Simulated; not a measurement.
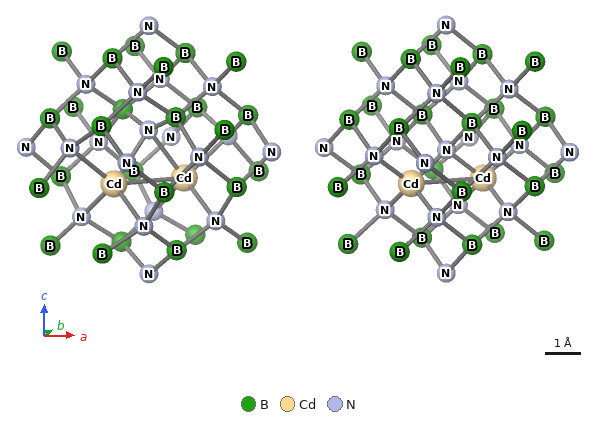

Two geometries of a defect cell of composition B30Cd2N32, drawn at one scale. One is the start of a relaxation, the other its converged end. Style: ball-and-stick. Shown: the atoms within 4.2 Å of the atom that moves most (axes of the cell of the calculation (origin shifted)), slightly off an axis.

All numbers below come from an electronic-structure code, DFT, PBEsol, PAW, plane waves. Settings: plane-wave cutoff 420 eV; k-point mesh 1 × 1 × 1; mesh shifted by (0.25, 0.25, 0.25); no spin polarisation; atoms relaxed in a fixed cell; force threshold 0.03 eV/Å; at most 80 steps.

Q: Which of the two is the end point?

A: The left one is the relaxed one. After 7 geometry steps the energy has fallen by 37.106 eV per cell of the calculation. The largest force component goes from 36 to 0.02 eV/Å. The atom that moves furthest is an N atom (0.58 Å along +c). By element the largest moves are N 0.58 Å, B 0.20 Å, Cd 0.05 Å. The lattice vectors keep their values. Near-neighbour distances that change, for instance: Cd–N 1.532 → 1.930 Å, Cd–N 1.541 → 1.916 Å, Cd–N 1.557 → 1.924 Å, Cd–N 1.589 → 1.936 Å. Among the angles between lasting bonds that change: B–N–B 108.8° → 140.5°, Cd–N–Cd 109.4° → 79.6°, N–Cd–N 109.9° → 93.0°. Cost: 16 s on 1 × NVIDIA GB300 Max-Q with 8 threads of Arm Neoverse-V2, peak memory 1.7 GiB.

Limits of the set-up: the periodic images lie only 7.2 Å apart, so the values are limited by the cell's size.
